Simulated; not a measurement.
PdPtS4: single-point calculation

The run: single-point calculation of PdPtS4 (12 atoms in the cell). Method and program: DFT PBE, scalar-relativistic, plane waves, PAW, no spin polarisation.

The structure was made by a generator, so it may or may not be a known phase.

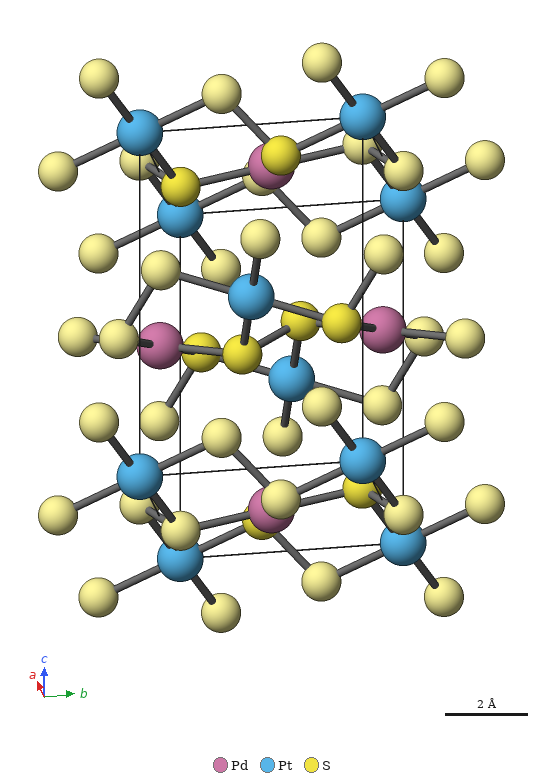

Fig. 1: The structure (ball-and-stick view of the cell of the calculation, seen at an oblique angle; neighbours outside the cell are drawn fainter).

Input:
```yaml
crystal:
  lattice:
    - [5.4822071313, 0.0, -0.0076272463]
    - [0.0, 5.5722294697, 0.0]
    - [-0.1086889436, 0.0, 9.1677165966]
  atoms:
    - { symbol: Pd, position: [0.5, 0.0, 0.5] }
    - { symbol: Pd, position: [0.5, 0.5, 0.0] }
    - { symbol: Pt, position: [0.0, 0.0, 0.0] }
    - { symbol: Pt, position: [0.0, 0.5, 0.5] }
    - { symbol: S, position: [0.8936099889, 0.8862575347, 0.4305588522] }
    - { symbol: S, position: [0.6065898011, 0.1117728331, 0.9312434149] }
    - { symbol: S, position: [0.3934101989, 0.6117728331, 0.5687565851] }
    - { symbol: S, position: [0.1063900111, 0.3862575347, 0.0694411478] }
    - { symbol: S, position: [0.1063900111, 0.1137424653, 0.5694411478] }
    - { symbol: S, position: [0.3934101989, 0.8882271669, 0.0687565851] }
    - { symbol: S, position: [0.6065898011, 0.3882271669, 0.4312434149] }
    - { symbol: S, position: [0.8936099889, 0.6137424653, 0.9305588522] }
basis:
  ecutwfc: 420
kpoints:
  mp_grid: { grid: [6, 6, 4] }
  band_path: { path: [VBM, CBM], npoints: 2 }
hamiltonian:
  xc: pbe
scf:
  occupations: { method: gaussian, width: 0.02 }
output:
  forces: false
  stress: false
  eigenvalues: true
checkpoint:
  read: start.run
  write: ck
  compress: false
  write_wavefunctions: false
  write_every: 100000
```

Hardware: 4 threads of Intel Xeon @ 2.50GHz (Skylake/Cascade Lake), 189 GiB of memory available, shared host.

Run as:
```bash
dft run input.yaml --threads 4 --pin off --max-ram 8192MiB --backend cpu --events-out ev --progress --plain --runs-dir out
```

The program's output:
```
Warning: checkpoint.read: basis.xc_grid differs: saved 2, current 1 (points along each axis for each point of the dense box; where the key is left out runs that use forces, runs that use the stress, dielectric runs by a finite field, finite-displacement phonons, runs of phonons.displacement_patterns under a GGA or a meta-GGA, phonons by method: dfpt, dielectric runs by the response, runs on support functions, runs on PAW files under a meta-GGA or a hybrid on one, runs at kind: all_electron or under a hybrid on a GGA, runs under a text's formulas of a gradient, and runs on PAW files that evaluate rPW86 or Becke's exchange or LYP's correlation can take a finer level, which can go by the root key accuracy; a number is taken as typed: the saved number, typed, holds this deck to the state's level, where the deck is accepted there); the SCF iterates at this deck's level from the saved density; a trajectory continued from that state goes on on another energy surface; basis.xc_grid: 2, typed and accepted, keeps it on the saved one
Engine: dft, x86_64-unknown-linux-gnu
Pseudopotentials: kind: paw
Pseudopotential: Pd, paw, valence charge 18, recommended cutoff 420 eV (normal), Pd.paw
Pseudopotential: Pt, paw, valence charge 18, recommended cutoff 420 eV (normal), Pt.paw
Pseudopotential: S, paw, valence charge 6, recommended cutoff 420 eV (normal), S.paw
Functional definition: PBE
  parameter kappa = 0.804
  parameter beta = 0.06672455060314922
  exchange = pbe_x(kappa = kappa, mu = beta*pi^2/3)
  correlation = pbe_c(beta = beta)
Crystal: 12 atoms, lattice volume = 280.052 Å³
Basis set: ecut = 420 eV, 5451 PW (Γ)
Bands: 72, of which v1, the nominal top of the filled ones, is band 60 counted from 1 (59 counted from 0)
Symmetry: 4 space group operations
Space group: P21/c (ITA 14), of the structure as read, at distance tolerance 6.5e-5 Å
k-points: 56 of 144
Non-local potential: Pd, projectors of the file, l = 0: 2, l = 1: 2, l = 2: 2, l = 3: 1
Non-local potential: Pt, projectors of the file, l = 0: 3, l = 1: 2, l = 2: 2, l = 3: 1
Non-local potential: S, projectors of the file, l = 0: 2, l = 1: 2, l = 2: 2
PAW form: soft (Blöchl's): semilocal exchange-correlation on the pseudo side does not see the compensation charge
PAW one-centre angular grid: Pd, 590 points (default); XC on 64 Gauss nodes
PAW one-centre angular grid: Pt, 590 points (default); XC on 64 Gauss nodes
PAW one-centre angular grid: S, 110 points (default); XC on 64 Gauss nodes
Initial density: read from a saved state, or passed on in memory by an earlier SCF of this step, an earlier step, the calling program or the single point that the run made first
Initial wavefunctions: pseudopotential atomic-orbital guess
Functional: x = pbe(κ = 0.804, μ = 0.2195149727645171), c = pbe(β = 0.06672455060314922)
iter 1 solved again at ethr=1.33e-7 eV; its pass at ethr=3.10e-3 eV (dr2=1.59e-4 eV) is discarded
SCF iter   1: F=—  HF=-46211.925176 eV  |F-HF|=—  |Δ(HF+E_count)|=         —  Δρ=2.78e-6  dr2=2.80e-8  ethr=1.33e-7  ⟨swp⟩=3.4  Hψ=26968  notcnv=0
eigensolver tolerance schedule: the retry pair's looser diagonalisation over-reported the residual by 5684.68 of it (diagonalisation noise at 0.32 of the residual, at the tolerance the schedule requests for it); recorded, not acted on — ethr = c·dr2/N_el stays at c = 1.0e-1
preconditioner: auto → Resta (q_TF=auto, 2.369 Å⁻¹)  ε∞=7.4  [insulator: Δε(μ)=0.925 eV  Ē_g=8.246 eV  σ=0.020 eV  W_gap=1.00  n_scr=62 (ndim 8)  ℏωp=20.8 eV  f_vac=0.149  D(μ)=0.00/eV (n_scr^D=0)  ε∞_Penn≈7.4]
SCF iter   2: F=—  HF=-46211.925162 eV  |F-HF|=—  |Δ(HF+E_count)|=   1.36e-5  Δρ=1.59e-6  dr2=1.04e-8  ethr=2.33e-11  ⟨swp⟩=6.6  Hψ=13434  notcnv=0
SCF iter   3: F=-46211.925162 eV  HF=-46211.925162 eV  |F-HF|=8.08e-10  |Δ(HF+E_count)|=   1.02e-8  Δρ=8.58e-7  dr2=3.36e-9  ethr=8.66e-12  ⟨swp⟩=1.0  Hψ=10073  notcnv=0
SCF 1 converged in 3 iterations: F = -46211.925162 eV  dr2 = 3.36e-9
  greatest PAW one-centre occupation: 1.000 electrons in one spin orbital (limit 2), on the Pt atom at site 3 (counted from 0), in its partial waves of l = 0
NSCF: frozen V_eff on 80 k-points
NSCF: frozen V_eff on 80 k-points
NSCF: frozen V_eff on 80 k-points
NSCF: frozen V_eff on 80 k-points
NSCF: frozen V_eff on 80 k-points
NSCF: frozen V_eff on 80 k-points
NSCF: frozen V_eff on 6 k-points
NSCF: frozen V_eff on 18 k-points
NSCF: frozen V_eff on 14 k-points
NSCF: frozen V_eff on 10 k-points
NSCF: frozen V_eff on 11 k-points
NSCF: frozen V_eff on 3 k-points
SCF converged after 3 iterations
Free energy (F): -46211.925162 eV
Harris-Foulkes:  -46211.925162 eV  (|F-HF|=8.08e-10)
Internal energy: -46211.925162 eV  (E = F + TS)
E sigma→0 (E₀):  -46211.925162 eV
Fermi energy:    7.384693 eV
--- Per-component energies (eV) ---
  E_band       = -1588.236795
  E_kinetic    = 3154.986739
  E_local      = -14366.800417  (includes V_loc(G=0)·N_el)
  E_nonlocal   = 1061.073229
  E_hartree    = 5781.629295
  E_xc         = -1634.536067
  E_vxc        = -1723.874627  (∫ρ·V_xc dr)
  E_paw        = -31210.992075  (= ΣΔE_a)
  E_vpaw       = -1276.878832  (= ΣTr[D̂ρ^β])
  E_aug_tail   = 0.000799  (compensation charges beyond the density's cutoff)
  E_ewald      = -8997.286664
  E_smearing   = -0.000000  (= −TS)
  E_closure    = 0.000000  (closes the sum)
  Σ components = -46211.925162   (vs F -46211.925162, Δ=0.00e0)
--- Band table (eV; the first three rows and the last of 56) ---
  k-point 0: bands = ["-91.2220", "-91.2220", "-77.5159", "-77.5159", "-45.7916", "-45.7916", "-45.7416", "-45.7416", "-44.8648", "-44.8648", "-43.5467", "-43.5467", "-43.5079", "-43.5079", "-42.7043", "-42.7043", "-8.9018", "-8.8388", "-7.9696", "-7.9645", "-4.8213", "-4.7239", "-4.4291", "-4.3806", "-0.1146", "-0.0811", "0.8593", "0.8740", "1.2199", "1.2310", "1.5733", "1.6141", "2.0240", "2.0276", "2.1291", "2.1791", "3.1171", "3.2343", "3.2914", "3.3068", "3.5029", "3.6315", "3.7190", "3.7960", "3.9802", "3.9881", "4.2028", "4.2569", "4.5579", "4.5799", "4.5979", "4.6343", "5.0462", "5.4276", "5.5564", "5.6135", "6.0621", "6.0934", "6.4894", "6.9223", "8.8447", "8.8725", "8.9898", "9.0314", "9.0771", "9.1772", "10.1633", "10.4628", "11.4052", "11.4973", "11.6638", "12.4275"]
  k-point 1: bands = ["-91.2220", "-91.2220", "-77.5159", "-77.5159", "-45.7916", "-45.7916", "-45.7416", "-45.7416", "-44.8648", "-44.8648", "-43.5467", "-43.5467", "-43.5079", "-43.5079", "-42.7043", "-42.7043", "-8.8928", "-8.8482", "-7.9688", "-7.9652", "-4.8068", "-4.7379", "-4.4222", "-4.3879", "-0.1096", "-0.0859", "0.8587", "0.8692", "1.2210", "1.2289", "1.5719", "1.5993", "2.0416", "2.0547", "2.1189", "2.1686", "3.1439", "3.2287", "3.2737", "3.2851", "3.5355", "3.6484", "3.6841", "3.7614", "3.9845", "3.9886", "4.2186", "4.2537", "4.5715", "4.5898", "4.6000", "4.6286", "5.1153", "5.3934", "5.6259", "5.6633", "6.0083", "6.0296", "6.5224", "6.8307", "8.8249", "8.8523", "8.9826", "8.9988", "9.0717", "9.1340", "10.2153", "10.4300", "11.5369", "11.5433", "11.6271", "12.3509"]
  k-point 2: bands = ["-91.2220", "-91.2220", "-77.5159", "-77.5159", "-45.7916", "-45.7916", "-45.7416", "-45.7416", "-44.8648", "-44.8648", "-43.5467", "-43.5467", "-43.5079", "-43.5079", "-42.7043", "-42.7043", "-8.8707", "-8.8707", "-7.9670", "-7.9670", "-4.7721", "-4.7721", "-4.4052", "-4.4052", "-0.0976", "-0.0976", "0.8613", "0.8613", "1.2244", "1.2244", "1.5781", "1.5781", "2.0709", "2.0709", "2.1325", "2.1325", "3.2028", "3.2028", "3.2546", "3.2546", "3.6084", "3.6084", "3.6968", "3.6968", "3.9885", "3.9885", "4.2418", "4.2418", "4.5927", "4.5927", "4.6116", "4.6116", "5.2707", "5.2707", "5.7406", "5.7406", "5.9248", "5.9248", "6.6483", "6.6483", "8.8157", "8.8157", "8.9774", "8.9774", "9.0766", "9.0766", "10.3307", "10.3307", "11.5894", "11.5894", "11.9087", "11.9087"]
  k-point 55: bands = ["-91.2220", "-91.2220", "-77.5159", "-77.5159", "-45.7917", "-45.7917", "-45.7416", "-45.7416", "-44.8648", "-44.8648", "-43.5467", "-43.5467", "-43.5079", "-43.5079", "-42.7043", "-42.7043", "-8.0693", "-8.0693", "-8.0647", "-8.0647", "-5.5270", "-5.5270", "-5.3343", "-5.3343", "0.0210", "0.0210", "0.0782", "0.0782", "1.7441", "1.7441", "1.7665", "1.7665", "1.8115", "1.8115", "1.8726", "1.8726", "3.6611", "3.6611", "3.7933", "3.7933", "4.5557", "4.5557", "4.5843", "4.5843", "4.7755", "4.7755", "4.8818", "4.8818", "4.9224", "4.9224", "4.9531", "4.9531", "5.3533", "5.3533", "5.5630", "5.5630", "5.5874", "5.5874", "5.6516", "5.6516", "7.8629", "7.8629", "8.5742", "8.5742", "10.0341", "10.0341", "10.1244", "10.1244", "11.3676", "11.3676", "11.5094", "11.5094"]
```

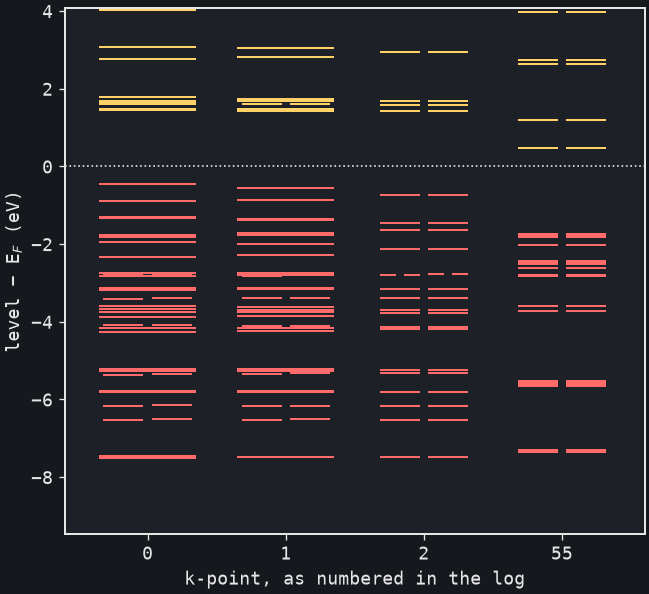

Fig. 2: Kohn–Sham levels near the Fermi level (dotted) at the few k-points that the log prints; levels within 0.02 eV of each other stand side by side. Among these points the highest filled and lowest empty levels are 0.94 eV apart; the gap on the full mesh, 0.93 eV, has an edge at a point that isn't printed.

Summary:

- outcome: converged
- space group (tolerance 0.01 Å): P2₁/c (14)
- electrons treated: 120
- free energy: −46211.9252 eV
- Fermi energy: 7.385 eV
- gap on the k-point mesh: 0.93 eV
- gap on the band path: 0.92 eV
- wall time: 2.4 min (CPU time 9.2 min)
- peak memory: 1.2 GiB

Remarks:

Spin–orbit coupling is left out, which matters for Pt.
